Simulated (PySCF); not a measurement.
# C7H8BN: magnetic properties

Aim: compute the magnetic properties of C7H8BN (`C#C/C=C\B(C)CC#N`).

Programs: PySCF 2.14.0, with routines of our own; each step states its level. All values are computed. Atoms count from 0.

## 1. The starting structure

17 atoms, charge 0, multiplicity 1; geometry from: GFN2-xTB.

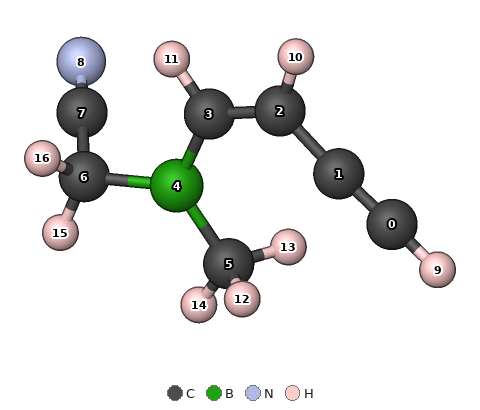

The starting geometry (carbon dark grey, boron green, nitrogen light blue, hydrogen pink).

## 2. Magnetic properties: GIAO B3LYP/pcSseg-1

The job: settings as JSON, then the geometry in Å.

```
{"job": {"kind": "mag", "xc": "B3LYP", "basis": "pcSseg-1", "isotopologues": 0}, "charge": 0, "multiplicity": 1}
C      3.249452    -0.926178    -0.202367
C      2.495655     0.009186    -0.135825
C      1.694268     1.160537    -0.070376
C      0.354652     1.183572     0.070743
B     -0.607508    -0.019724     0.188418
C     -0.169114    -1.509627    -0.052093
C     -2.127446     0.321225     0.567725
C     -2.741544     0.990291    -0.544765
N     -3.217682     1.519778    -1.440763
H      3.882531    -1.760970    -0.260466
H      2.259498     2.085938    -0.133027
H     -0.082212     2.177777     0.109341
H      0.543368    -1.819891     0.712589
H      0.358436    -1.622868    -0.998001
H     -0.992574    -2.220371    -0.041277
H     -2.727370    -0.561464     0.799949
H     -2.179406     1.004821     1.420287
```

With the program's defaults for keys left out, this is: GIAO B3LYP/pcSseg-1 magnetisability, rotational g tensor and spin-rotation constants, non-relativistic, gas phase.

On the command line:

```sh
OMP_NUM_THREADS=1 python excited_run.py task.json out
```

One launch serves the whole session: the jobs run in the order shown.

Standard output:

```text
coarse grid: 14712 points
cycle   1  E = -350.8689437512  dE =  1.125e+00  |g| = 6.493e-01  |ddm| = 3.999e+00
cycle   2  E = -350.7112869887  dE =  1.577e-01  |g| = 1.065e+00  |ddm| = 1.589e+00
cycle   3  E = -350.9565107863  dE = -2.452e-01  |g| = 2.974e-01  |ddm| = 1.013e+00
cycle   4  E = -350.9757656672  dE = -1.925e-02  |g| = 5.142e-02  |ddm| = 2.254e-01
cycle   5  E = -350.9761182859  dE = -3.526e-04  |g| = 3.256e-02  |ddm| = 6.470e-02
cycle   6  E = -350.9764080005  dE = -2.897e-04  |g| = 6.588e-03  |ddm| = 3.287e-02
cycle   7  E = -350.9764194434  dE = -1.144e-05  |g| = 1.880e-03  |ddm| = 7.162e-03
cycle   8  E = -350.9764200850  dE = -6.416e-07  |g| = 1.080e-03  |ddm| = 2.005e-03
final grid: 143632 points
cycle   9  E = -351.0466141316  dE = -4.337e-05  |g| = 7.201e-03  |ddm| = 4.770e-02
cycle  10  E = -351.0466033681  dE =  1.076e-05  |g| = 9.632e-03  |ddm| = 1.268e-02
cycle  11  E = -351.0466246936  dE = -2.133e-05  |g| = 3.328e-03  |ddm| = 8.429e-03
cycle  12  E = -351.0466274932  dE = -2.800e-06  |g| = 2.258e-04  |ddm| = 2.298e-03
cycle  13  E = -351.0466275020  dE = -8.790e-09  |g| = 1.269e-04  |ddm| = 2.778e-04
cycle  14  E = -351.0466275050  dE = -2.996e-09  |g| = 6.497e-05  |ddm| = 1.322e-04
cycle  15  E = -351.0466275060  dE = -1.008e-09  |g| = 1.591e-05  |ddm| = 5.941e-05
cycle  16  E = -351.0466275060  dE = -4.297e-11  |g| = 7.659e-06  |ddm| = 1.444e-05
converged SCF energy = -351.0466275060

Magnetisability tensor (1e-30 J/T^2)
    -1125.30       60.81      -98.94
       60.81    -1125.77       60.36
      -98.94       60.36    -1496.48
isotropic -1249.18   principal values   -1534.50  -1150.61  -1062.44
isotropic susceptibility -75.228 1e-6 cm^3/mol

Inertial axes            a          b          c
rot. const./GHz      3.6483     0.8080     0.7215
chi total           -70.773    -67.428    -87.481
chi diamagnetic    -454.202  -1516.095  -1709.990
chi paramagnetic    383.428   1448.667   1622.509
quadrupole/D A       -8.954      7.891      1.063
g nuclear            0.6171     0.5360     0.5457
g electronic        -0.6572    -0.5499    -0.5499
g total             -0.0401    -0.0139    -0.0043

Spin-rotation constants (kHz, H = +C I.J)
atom  isotope        aa         bb         cc
  4    11B        1.536      0.339      0.140
  8    14N        0.581      0.146      0.100
  9     1H       -0.053     -0.048     -0.079
 10     1H       -0.333      0.069     -0.074
 11     1H       -0.098      0.031     -0.079
 12     1H       -0.131     -0.078     -0.051
 13     1H       -0.320     -0.083     -0.003
 14     1H       -0.281     -0.004     -0.085
 15     1H       -0.330      0.013     -0.084
 16     1H       -0.363     -0.080      0.001
  0    13C*       0.919      0.220      0.232
  1    13C*       0.570      0.203      0.263
  2    13C*       1.304      0.402      0.117
  3    13C*       1.553      0.404      0.106
  5    13C*       0.570      0.125      0.094
  6    13C*       0.507      0.124      0.103
  7    13C*       1.122      0.278      0.182
* in the singly substituted isotopologue
```

It took 59 s on 1 thread of Arm Neoverse N1, shared host; peak memory 0.94 GiB.

From this job:

```
              quantity                      value
       magnetisability           -1249·10⁻³⁰ J/T²
  molar susceptibility         -75.2·10⁻⁶ cm³/mol
rotational g (a, b, c)  -0.0401, -0.0139, -0.0043
```

## 3. Magnetic properties: GIAO mPW1PW91/6-31++G**

The job, as its differences from that of step 2:

```diff
@@ -1,2 +1,2 @@
-{"job": {"kind": "mag", "xc": "B3LYP", "basis": "pcSseg-1", "isotopologues": 0}, "charge": 0, "multiplicity": 1}
+{"job": {"kind": "mag", "xc": "mPW1PW91", "basis": "6-31++G**"}, "charge": 0, "multiplicity": 1}
 C      3.249452    -0.926178    -0.202367
```

With the program's defaults for keys left out, this is: GIAO mPW1PW91/6-31++G** magnetisability, rotational g tensor and spin-rotation constants, non-relativistic, gas phase.

Standard output:

```text
coarse grid: 14712 points
cycle   1  E = -350.9762833656  dE =  1.198e+00  |g| = 5.845e-01  |ddm| = 1.685e+01
cycle   2  E = -350.8599425255  dE =  1.163e-01  |g| = 9.348e-01  |ddm| = 1.246e+01
cycle   3  E = -351.0543561981  dE = -1.944e-01  |g| = 2.340e-01  |ddm| = 8.689e+00
cycle   4  E = -351.0666716236  dE = -1.232e-02  |g| = 4.771e-02  |ddm| = 2.667e+00
cycle   5  E = -351.0670452954  dE = -3.737e-04  |g| = 2.653e-02  |ddm| = 8.491e-01
cycle   6  E = -351.0672434998  dE = -1.982e-04  |g| = 4.825e-03  |ddm| = 3.666e-01
cycle   7  E = -351.0672498782  dE = -6.378e-06  |g| = 1.410e-03  |ddm| = 3.539e-02
final grid: 143632 points
cycle   8  E = -350.9909649746  dE = -4.275e-05  |g| = 6.424e-03  |ddm| = 6.076e-01
cycle   9  E = -350.9909617558  dE =  3.219e-06  |g| = 7.470e-03  |ddm| = 1.015e-01
cycle  10  E = -350.9909748456  dE = -1.309e-05  |g| = 2.316e-03  |ddm| = 5.223e-02
cycle  11  E = -350.9909762514  dE = -1.406e-06  |g| = 2.382e-04  |ddm| = 2.120e-02
cycle  12  E = -350.9909762645  dE = -1.312e-08  |g| = 8.472e-05  |ddm| = 2.361e-03
cycle  13  E = -350.9909762664  dE = -1.932e-09  |g| = 1.987e-05  |ddm| = 6.444e-04
cycle  14  E = -350.9909762665  dE = -7.287e-11  |g| = 1.092e-05  |ddm| = 3.472e-04
converged SCF energy = -350.9909762665

Magnetisability tensor (1e-30 J/T^2)
    -1126.87       61.59     -100.37
       61.59    -1121.31       61.44
     -100.37       61.44    -1506.77
isotropic -1251.65   principal values   -1544.88  -1149.45  -1060.62
isotropic susceptibility -75.376 1e-6 cm^3/mol

Inertial axes            a          b          c
rot. const./GHz      3.6483     0.8080     0.7215
chi total           -70.891    -67.201    -88.037
chi diamagnetic    -453.137  -1515.550  -1709.118
chi paramagnetic    382.246   1448.349   1621.081
quadrupole/D A       -9.356      8.371      0.985
g nuclear            0.6171     0.5360     0.5457
g electronic        -0.6551    -0.5498    -0.5494
g total             -0.0380    -0.0138    -0.0038

Spin-rotation constants (kHz, H = +C I.J)
atom  isotope        aa         bb         cc
  4    11B        1.363      0.304      0.121
  8    14N        0.502      0.126      0.086
  9     1H       -0.054     -0.046     -0.077
 10     1H       -0.326      0.071     -0.073
 11     1H       -0.090      0.032     -0.077
 12     1H       -0.133     -0.077     -0.051
 13     1H       -0.319     -0.083     -0.004
 14     1H       -0.279     -0.004     -0.084
 15     1H       -0.326      0.013     -0.083
 16     1H       -0.361     -0.079      0.000
  0    13C*       0.798      0.190      0.197
  1    13C*       0.485      0.175      0.225
  2    13C*       1.161      0.357      0.097
  3    13C*       1.380      0.358      0.088
  5    13C*       0.474      0.104      0.076
  6    13C*       0.426      0.102      0.085
  7    13C*       0.975      0.241      0.157
* in the singly substituted isotopologue
```

It took 65 s on 1 thread of Arm Neoverse N1, shared host; peak memory 0.89 GiB.

Key values:

```
              quantity                      value
       magnetisability           -1252·10⁻³⁰ J/T²
  molar susceptibility         -75.4·10⁻⁶ cm³/mol
rotational g (a, b, c)  -0.0380, -0.0138, -0.0038
```

## 4. Magnetic properties: common gauge origin CAM-B3LYP/MINI

The job, as its differences from that of step 3:

```diff
@@ -1,2 +1,2 @@
-{"job": {"kind": "mag", "xc": "mPW1PW91", "basis": "6-31++G**"}, "charge": 0, "multiplicity": 1}
+{"job": {"kind": "mag", "xc": "CAM-B3LYP", "basis": "MINI", "scf": {"guess": "1e", "max_cycle": 75}, "gauge": [0, 0, 50]}, "charge": 0, "multiplicity": 1}
 C      3.249452    -0.926178    -0.202367
```

Method: common gauge origin CAM-B3LYP/MINI magnetisability, rotational g tensor and spin-rotation constants, non-relativistic, gas phase.

Standard output:

```text
final grid: 143632 points
cycle   1  E = -304.3037582808  dE =  1.226e+00  |g| = 4.626e+00  |ddm| = 3.741e+01
cycle   2  E = -285.6757758661  dE =  1.863e+01  |g| = 4.256e+00  |ddm| = 3.997e+01
cycle   3  E = -332.1512015863  dE = -4.648e+01  |g| = 4.957e+00  |ddm| = 3.168e+01
cycle   4  E = -335.5345768519  dE = -3.383e+00  |g| = 4.126e+00  |ddm| = 7.247e+00
cycle   5  E = -336.2996401733  dE = -7.651e-01  |g| = 4.194e+00  |ddm| = 3.199e+00
cycle   6  E = -336.0265119068  dE =  2.731e-01  |g| = 4.175e+00  |ddm| = 1.060e+00
cycle   7  E = -335.9903270262  dE =  3.618e-02  |g| = 4.189e+00  |ddm| = 7.601e-02
cycle   8  E = -335.9780907918  dE =  1.224e-02  |g| = 4.076e+00  |ddm| = 1.351e+00
cycle   9  E = -335.9980548003  dE = -1.996e-02  |g| = 4.092e+00  |ddm| = 3.186e-01
cycle  10  E = -326.5979674491  dE =  9.400e+00  |g| = 4.703e+00  |ddm| = 9.968e+00
cycle  11  E = -294.4240955136  dE =  3.217e+01  |g| = 5.118e+00  |ddm| = 2.948e+01
cycle  12  E = -337.8881758340  dE = -4.346e+01  |g| = 3.934e+00  |ddm| = 2.722e+01
cycle  13  E = -338.2735561203  dE = -3.854e-01  |g| = 3.908e+00  |ddm| = 5.211e-01
cycle  14  E = -338.3446688027  dE = -7.111e-02  |g| = 3.907e+00  |ddm| = 8.536e-02
cycle  15  E = -338.4460886660  dE = -1.014e-01  |g| = 3.906e+00  |ddm| = 2.535e-01
cycle  16  E = -338.4956254816  dE = -4.954e-02  |g| = 3.904e+00  |ddm| = 5.669e-02
cycle  17  E = -338.3059447709  dE =  1.897e-01  |g| = 3.903e+00  |ddm| = 3.565e-01
cycle  18  E = -338.1711303755  dE =  1.348e-01  |g| = 3.892e+00  |ddm| = 3.136e-01
cycle  19  E = -335.5404075579  dE =  2.631e+00  |g| = 4.063e+00  |ddm| = 2.951e+00
cycle  20  E = -294.0856254546  dE =  4.145e+01  |g| = 5.202e+00  |ddm| = 2.802e+01
cycle  21  E = -338.0960791498  dE = -4.401e+01  |g| = 3.918e+00  |ddm| = 2.777e+01
cycle  22  E = -338.3471719364  dE = -2.511e-01  |g| = 3.948e+00  |ddm| = 6.644e-01
cycle  23  E = -339.8902900885  dE = -1.543e+00  |g| = 3.617e+00  |ddm| = 3.895e+00
cycle  24  E = -339.3845293945  dE =  5.058e-01  |g| = 3.728e+00  |ddm| = 4.298e+00
cycle  25  E = -340.1347218106  dE = -7.502e-01  |g| = 3.583e+00  |ddm| = 4.271e+00
cycle  26  E = -339.1819771221  dE =  9.527e-01  |g| = 3.761e+00  |ddm| = 4.009e+00
cycle  27  E = -339.3644342486  dE = -1.825e-01  |g| = 3.772e+00  |ddm| = 2.880e+00
cycle  28  E = -338.8127960082  dE =  5.516e-01  |g| = 3.893e+00  |ddm| = 1.744e+00
cycle  29  E = -295.7633770515  dE =  4.305e+01  |g| = 5.633e+00  |ddm| = 2.735e+01
cycle  30  E = -341.7728767565  dE = -4.601e+01  |g| = 3.159e+00  |ddm| = 2.705e+01
cycle  31  E = -342.7635891935  dE = -9.907e-01  |g| = 3.075e+00  |ddm| = 4.782e+00
cycle  32  E = -343.9489709040  dE = -1.185e+00  |g| = 2.965e+00  |ddm| = 4.400e+00
cycle  33  E = -343.2736798802  dE =  6.753e-01  |g| = 3.015e+00  |ddm| = 7.711e-01
cycle  34  E = -343.1326851938  dE =  1.410e-01  |g| = 3.033e+00  |ddm| = 2.262e-01
cycle  35  E = -343.6307163415  dE = -4.980e-01  |g| = 3.055e+00  |ddm| = 7.967e-01
cycle  36  E = -343.6408475977  dE = -1.013e-02  |g| = 3.085e+00  |ddm| = 9.749e-01
cycle  37  E = -343.3465973621  dE =  2.943e-01  |g| = 3.131e+00  |ddm| = 4.202e-01
cycle  38  E = -317.7187729201  dE =  2.563e+01  |g| = 5.385e+00  |ddm| = 2.187e+01
cycle  39  E = -347.4180827976  dE = -2.970e+01  |g| = 1.114e+00  |ddm| = 2.128e+01
cycle  40  E = -347.9014692931  dE = -4.834e-01  |g| = 5.335e-01  |ddm| = 2.116e+00
cycle  41  E = -347.9673358620  dE = -6.587e-02  |g| = 2.455e-01  |ddm| = 8.447e-01
cycle  42  E = -347.9849148862  dE = -1.758e-02  |g| = 9.899e-02  |ddm| = 3.643e-01
cycle  43  E = -347.9885897739  dE = -3.675e-03  |g| = 3.018e-02  |ddm| = 1.764e-01
cycle  44  E = -347.9888732405  dE = -2.835e-04  |g| = 1.125e-02  |ddm| = 5.419e-02
cycle  45  E = -347.9889059342  dE = -3.269e-05  |g| = 5.208e-03  |ddm| = 1.935e-02
cycle  46  E = -347.9889156415  dE = -9.707e-06  |g| = 1.414e-03  |ddm| = 8.347e-03
cycle  47  E = -347.9889165889  dE = -9.474e-07  |g| = 4.475e-04  |ddm| = 2.624e-03
cycle  48  E = -347.9889167528  dE = -1.638e-07  |g| = 8.586e-05  |ddm| = 1.534e-03
cycle  49  E = -347.9889167591  dE = -6.332e-09  |g| = 2.852e-05  |ddm| = 2.975e-04
cycle  50  E = -347.9889167596  dE = -4.695e-10  |g| = 1.751e-05  |ddm| = 8.868e-05
converged SCF energy = -347.9889167596

Magnetisability tensor (1e-30 J/T^2)
 -7622017.40   710243.46    26470.32
   710243.46 -7942438.54    31815.80
    26470.32    31815.80   -22139.09
isotropic -5195531.68   principal values -8510324.85-7054372.98 -21897.20
isotropic susceptibility -312882.236 1e-6 cm^3/mol

Inertial axes            a          b          c
rot. const./GHz      3.6483     0.8080     0.7215
chi total       -475927.925-443217.360 -19501.423
chi diamagnetic    -468.198  -1528.489  -1722.140
chi paramagnetic-475459.727-441688.871 -17779.283
quadrupole/D A       -7.002      7.123     -0.121
g nuclear            0.6171     0.5360     0.5457
g electronic       814.9060   167.6702     6.0262
g total            815.5231   168.2062     6.5718

Spin-rotation constants (kHz, H = +C I.J)
atom  isotope        aa         bb         cc
  4    11B       -2.761     -0.955     -0.340
  8    14N       14.494      3.132      0.743
  9     1H       13.566      4.461     -2.616
 10     1H        8.625     -2.488      2.647
 11     1H       -8.774     -5.923      2.879
 12     1H      -53.777    -11.750     -2.764
 13     1H       74.653     16.004     -1.371
 14     1H       -2.056      2.598     -2.365
 15     1H      -44.181     -5.407     -2.428
 16     1H      -90.125    -20.654      0.912
  0    13C*       4.659      1.410     -0.536
  1    13C*      -0.776     -0.478      0.341
  2    13C*       2.279     -0.262      0.523
  3    13C*      -1.397     -0.769      0.263
  5    13C*       1.306      0.478     -0.380
  6    13C*     -14.381     -2.838     -0.358
  7    13C*      -6.723     -1.488     -0.164
* in the singly substituted isotopologue
```

It took 24 s on 1 thread of Arm Neoverse N1, shared host; peak memory 0.44 GiB.

The run ended normally, but its values are not to be used for the molecule: a common gauge origin replaces GIAOs, so the magnetic properties depend on where the origin lies; the basis MINI is minimal.

## 5. Magnetic properties side by side

```
                  level  ξ (10⁻³⁰ J/T²)     g(a)     g(b)  gap (eV)  functions  time
    GIAO B3LYP/pcSseg-1           -1249  -0.0401  -0.0139      4.80        193  59 s
GIAO mPW1PW91/6-31++G**           -1252  -0.0380  -0.0138      5.18        210  65 s
```

## 6. Outcome

```
                                            quantity                               value
       magnetisability (step 2, GIAO B3LYP/pcSseg-1)                    -1249·10⁻³⁰ J/T²
  molar susceptibility (step 2, GIAO B3LYP/pcSseg-1)                  -75.2·10⁻⁶ cm³/mol
rotational g (a, b, c) (step 2, GIAO B3LYP/pcSseg-1)           -0.0401, -0.0139, -0.0043
                     magnetisability over the levels           -1252 to -1249·10⁻³⁰ J/T²
                                                runs  0 failed, 1 ended on unsound input
```

The magnetisability spreads by 0.2 % over 2 levels of like cost. Two levels can agree by chance, so this spread shows no convergence. Vibrational averaging and real surroundings are missing from these values.
